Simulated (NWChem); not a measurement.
Run report: GeNH3, single-point calculation

The run: single-point calculation of GeNH3, SMILES [NH2][GeH]. Method and program: wB97X/6-31G*, RKS (NWChem 7.2.2).

The geometry comes from this level: PBE0-D4/def2-TZVP.

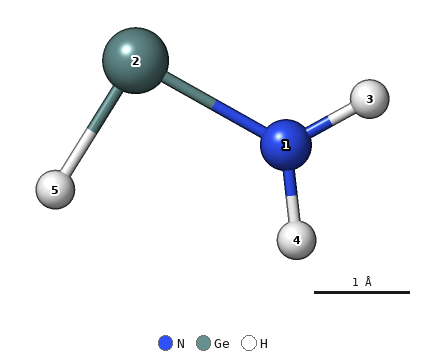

Fig. 1: The structure as given in the input (ball-and-stick view, seen on its broad side; atoms are numbered from 1 in the order of the input). Sticks mark near contacts. Bond lengths as drawn: Ge–H 1.60 Å, Ge–N 1.82 Å and H–N 1.01 Å.

Input file
```
start geom
title "GeH3N energy"
memory total 8000 mb
charge 0

geometry noautosym nocenter noautoz
  N    -0.084100   -0.602200    0.097400
  Ge    0.988800    0.853400    0.259800
  H     0.180600   -1.502000    0.465300
  H    -0.985000   -0.620100   -0.352500
  H    -0.050300    1.797200   -0.511300
end

basis spherical
  * library 6-31G*
end

dft
  xc wb97x
  grid fine
  convergence energy 1e-08 lshift 0 hl_tol 1
  maxiter 100
  mulliken
  noprint "final vectors analysis"
end

task dft energy
```

Machine: 56 threads of Arm Neoverse N1, 90 GiB of memory available, host not shared.

Launched with:
```bash
nwchem geom.nw > geom.out
```

Output
```
Northwest Computational Chemistry Package (NWChem) 7.2.2
             --------------------------------------------------------

           Job information
           ---------------

    nwchem branch   = 7.2.2
    use scalapack   = T
    input           = geom.nw
    prefix          = geom.
    data base       = ./geom.db
    status          = startup
    nproc           =        1

           Memory information
           ------------------

    heap     =  262143998 doubles =   2000.0 Mbytes
    stack    =  262143995 doubles =   2000.0 Mbytes
    global   =  524288000 doubles =   4000.0 Mbytes (distinct from heap & stack)
    total    = 1048575993 doubles =   8000.0 Mbytes
    verify   = yes
    hardfail = no

           Directory information
           ---------------------

  0 permanent = .
  0 scratch   = .

                                NWChem Input Module
                                -------------------

                                   GeH3N energy
                                   ------------

 Scaling coordinates for geometry "geometry" by  1.889725989
 (inverse scale =  0.529177249)

                             Geometry "geometry" -> ""
                             -------------------------

 Output coordinates in angstroms (scale by  1.889725989 to convert to a.u.)

  No.       Tag          Charge          X              Y              Z
 ---- ---------------- ---------- -------------- -------------- --------------
    1 N                    7.0000    -0.08410000    -0.60220000     0.09740000
    2 Ge                  32.0000     0.98880000     0.85340000     0.25980000
    3 H                    1.0000     0.18060000    -1.50200000     0.46530000
    4 H                    1.0000    -0.98500000    -0.62010000    -0.35250000
    5 H                    1.0000    -0.05030000     1.79720000    -0.51130000

      Atomic Mass
      -----------

      N                 14.003070
      Ge                73.921900
      H                  1.007825

 Effective nuclear repulsion energy (a.u.)      98.8347680664

            Nuclear Dipole moment (a.u.)
            ----------------------------
        X                 Y               Z
 ---------------- ---------------- ----------------
    57.0663233483    43.0262261710    16.2457853512

            XYZ format geometry
            -------------------
     5
 geometry
 N                    -0.08410000    -0.60220000     0.09740000
 Ge                    0.98880000     0.85340000     0.25980000
 H                     0.18060000    -1.50200000     0.46530000
 H                    -0.98500000    -0.62010000    -0.35250000
 H                    -0.05030000     1.79720000    -0.51130000

 ==============================================================================
                                internuclear distances
 ------------------------------------------------------------------------------
       center one      |      center two      | atomic units |  angstroms
 ------------------------------------------------------------------------------
    2 Ge               |   1 N                |     3.43091  |     1.81556
    3 H                |   1 N                |     1.90390  |     1.00750
    4 H                |   1 N                |     1.90324  |     1.00715
    5 H                |   2 Ge               |     3.02656  |     1.60159
 ------------------------------------------------------------------------------
                         number of included internuclear distances:          4
 ==============================================================================

 ==============================================================================
                                 internuclear angles
 ------------------------------------------------------------------------------
        center 1       |       center 2       |       center 3       |  degrees
 ------------------------------------------------------------------------------
    2 Ge               |   1 N                |   3 H                |   121.88
    2 Ge               |   1 N                |   4 H                |   125.65
    3 H                |   1 N                |   4 H                |   112.47
    1 N                |   2 Ge               |   5 H                |    92.64
 ------------------------------------------------------------------------------
                            number of included internuclear angles:          4
 ==============================================================================

 Summary of "ao basis" -> "" (spherical)
 ------------------------------------------------------------------------------
       Tag                 Description            Shells   Functions and Types
 ---------------- ------------------------------  ------  ---------------------
 *                           6-31G*                   on all atoms

                                 NWChem DFT Module
                                 -----------------

                                   GeH3N energy

                      Basis "ao basis" -> "ao basis" (spherical)
                      -----
  [basis functions not shown]

 Summary of "ao basis" -> "ao basis" (spherical)
 ------------------------------------------------------------------------------
       Tag                 Description            Shells   Functions and Types
 ---------------- ------------------------------  ------  ---------------------
 N                           6-31G*                  6       14   3s2p1d
 Ge                          6-31G*                 12       32   5s4p3d
 H                           6-31G*                  2        2   2s

 Summary of "ao basis" -> "ao basis" (spherical)
 ------------------------------------------------------------------------------
       Tag                 Description            Shells   Functions and Types
 ---------------- ------------------------------  ------  ---------------------
 N                           6-31G*                  6       14   3s2p1d
 Ge                          6-31G*                 12       32   5s4p3d
 H                           6-31G*                  2        2   2s

  int_init: cando_txs set to always be  F
  Caching 1-el integrals
  itol2e modified to match energy
  convergence criterion.
  tol_rho modified to match energy
  convergence criterion.

            General Information
            -------------------
          SCF calculation type: DFT
          Wavefunction type:  closed shell.
          No. of atoms     :     5
          No. of electrons :    42
           Alpha electrons :    21
            Beta electrons :    21
          Charge           :     0
          Spin multiplicity:     1
          Use of symmetry is: off; symmetry adaption is: off
          Maximum number of iterations: 100
          This is a Direct SCF calculation.
          AO basis - number of functions:    52
                     number of shells:    24
          Convergence on energy requested:  1.00D-08
          Convergence on density requested:  1.00D-05
          Convergence on gradient requested:  5.00D-04

              XC Information
              --------------
                       wb97x  Method XC Functional
                     Hartree-Fock (Exact) Exchange  1.000
                         wb97x Exchange Functional  1.000
                      wb97x Correlation Functional  1.000

           Range-Separation Parameters
           ---------------------------
           Alpha           :  0.16
           Beta            :  0.84
           Gamma           :  0.30
           Short-Range HF  :     F

             Grid Information
             ----------------
          Grid used for XC integration:  fine
          Radial quadrature: Mura-Knowles
          Angular quadrature: Lebedev.
          Tag              B.-S. Rad. Rad. Pts. Rad. Cut. Ang. Pts.
          ---              ---------- --------- --------- ---------
          N                   0.65       70           8.0       590
          Ge                  1.25      140           8.0       974
          H                   0.35       60          10.0       590
          Grid pruning is: on
          Number of quadrature shells:   390
          Spatial weights used:  Erf1

          Convergence Information
          -----------------------
          Convergence aids based upon iterative change in
          total energy or number of iterations.
          Levelshifting, if invoked, occurs when the
          HOMO/LUMO gap drops below (HL_TOL):  1.00D+00
          DIIS, if invoked, will attempt to extrapolate
          using up to (NFOCK): 10 stored Fock matrices.

                    Damping( 0%)  Levelshifting(0.0)       DIIS
                  --------------- ------------------- ---------------
          dE  on:    start            ASAP                start
          dE off:    2 iters        100 iters           100 iters

      Screening Tolerance Information
      -------------------------------
          Density screening/tol_rho:  1.00D-11
          AO Gaussian exp screening on grid/accAOfunc:  18
          CD Gaussian exp screening on grid/accCDfunc:  20
          XC Gaussian exp screening on grid/accXCfunc:  20
          Schwarz screening/accCoul:  1.00D-09

      Superposition of Atomic Density Guess
      -------------------------------------

 Sum of atomic energies:       -2130.80987234

      Non-variational initial energy
      ------------------------------

 Total energy =   -2131.350173
 1-e energy   =   -3165.642035
 2-e energy   =     935.457094
 HOMO         =      -0.240256
 LUMO         =      -0.044540

  WARNING: movecs_in_org=atomic not equal to movecs_in=./geom.movecs
   Time after variat. SCF:      0.5

     ---------------------------------------------
      Total Density - Mulliken Population Analysis
     ---------------------------------------------

    Atom       Charge   Shell Charges
 -----------   ------   -------------------------------------------------------
    1 N    7     8.17   2.00  0.83  2.64  0.81  1.89  0.02
    2 Ge  32    31.55   2.00  2.00  6.00  2.00  5.99  1.46  1.25  0.39  0.38  6.89  2.96  0.24
    3 H    1     0.57   0.42  0.15
    4 H    1     0.57   0.42  0.16
    5 H    1     1.13   0.48  0.66
   Time prior to 1st pass:      0.5

 Grid_pts file          = ./geom.gridpts.0
 Record size in doubles =  12289        No. of grid_pts per rec  =   3070
 Max. records in memory =    138        Max. recs in file   =   4433135

           Memory utilization after 1st SCF pass:
           Heap Space remaining (MW):      260.45           260447334
          Stack Space remaining (MW):      262.14           262143564

   convergence    iter        energy       DeltaE   RMS-Dens  Diis-err    time
 ---------------- ----- ----------------- --------- --------- ---------  ------
 d= 0,ls=0.0,diis     1  -2133.2515617162 -2.23D+03  1.02D-02  2.76D-01     2.6
 d= 0,ls=0.0,diis     2  -2133.2656917688 -1.41D-02  4.25D-03  1.81D-01     4.6
 d= 0,ls=0.0,diis     3  -2133.2840592091 -1.84D-02  1.16D-03  8.69D-03     6.7
 d= 0,ls=0.0,diis     4  -2133.2850411052 -9.82D-04  1.91D-04  7.34D-04     8.8
 d= 0,ls=0.0,diis     5  -2133.2850771693 -3.61D-05  1.03D-04  2.50D-05    10.9
  Resetting Diis
 d= 0,ls=0.0,diis     6  -2133.2850797234 -2.55D-06  3.31D-05  5.84D-07    13.0
 d= 0,ls=0.0,diis     7  -2133.2850799009 -1.78D-07  6.67D-06  1.94D-08    15.1
 d= 0,ls=0.0,diis     8  -2133.2850799096 -8.65D-09  2.33D-06  3.53D-09    17.2

         Total DFT energy =    -2133.285079909598
      One electron energy =    -3167.180120431185
           Coulomb energy =     1022.117291861230
    Exchange-Corr. energy =      -87.057019406015
 Nuclear repulsion energy =       98.834768066372

 Numeric. integr. density =       41.999999696600

     Total iterative time =     16.8s

     ---------------------------------------------
      Total Density - Mulliken Population Analysis
     ---------------------------------------------

    Atom       Charge   Shell Charges
 -----------   ------   -------------------------------------------------------
    1 N    7     7.79   2.00  0.77  2.50  0.81  1.70  0.02
    2 Ge  32    31.84   2.00  2.00  6.00  2.00  5.99  1.50  1.57  0.32  0.34  6.86  2.94  0.34
    3 H    1     0.65   0.50  0.15
    4 H    1     0.65   0.50  0.15
    5 H    1     1.06   0.48  0.58

     -------------------------------------------
      Total Density - Lowdin Population Analysis
     -------------------------------------------

    Atom       Charge   Shell Charges
 -----------   ------   -------------------------------------------------------
    1 N    7     7.54   1.99  0.69  2.34  0.56  1.91  0.04
    2 Ge  32    31.93   2.00  2.00  5.99  1.99  5.88  1.12  1.53  0.53  0.67  6.65  3.07  0.49
    3 H    1     0.75   0.47  0.28
    4 H    1     0.75   0.47  0.28
    5 H    1     1.03   0.48  0.56

 center of mass
 --------------
 x =   1.47637868 y =   1.12876143 z =   0.41903370

 moments of inertia (a.u.)
 ------------------
         120.128559434301         -74.622767660649         -12.783375461137
         -74.622767660649          68.321764924589          -7.541426313844
         -12.783375461137          -7.541426313844         179.470925503932

     Multipole analysis of the density
     ---------------------------------

     L   x y z        total         alpha         beta         nuclear
     -   - - -        -----         -----         ----         -------
     0   0 0 0     -0.000000    -21.000000    -21.000000     42.000000

     1   1 0 0     -0.457726    -28.762025    -28.762025     57.066323
     1   0 1 0     -0.561900    -21.794063    -21.794063     43.026226
     1   0 0 1     -0.084531     -8.165158     -8.165158     16.245785

     2   2 0 0    -19.427991    -67.461847    -67.461847    115.495702
     2   1 1 0     -0.069885    -49.327405    -49.327405     98.584925
     2   1 0 1     -0.665519    -15.724247    -15.724247     30.782976
     2   0 2 0    -17.325439    -65.289621    -65.289621    113.253804
     2   0 1 1     -0.204242     -9.538734     -9.538734     18.873227
     2   0 0 2    -18.327028    -14.213836    -14.213836     10.100643

 Task  times  cpu:       17.1s     wall:       17.2s
 Total times  cpu:       17.2s     wall:       17.2s
```

Key numbers

- outcome: converged
- total energy: −2133.285080 hartree
- basis functions: 52
- dipole moment: 1.85 D
- wall time: 17 s (CPU time 17 s)
- peak memory: 0.085 GiB
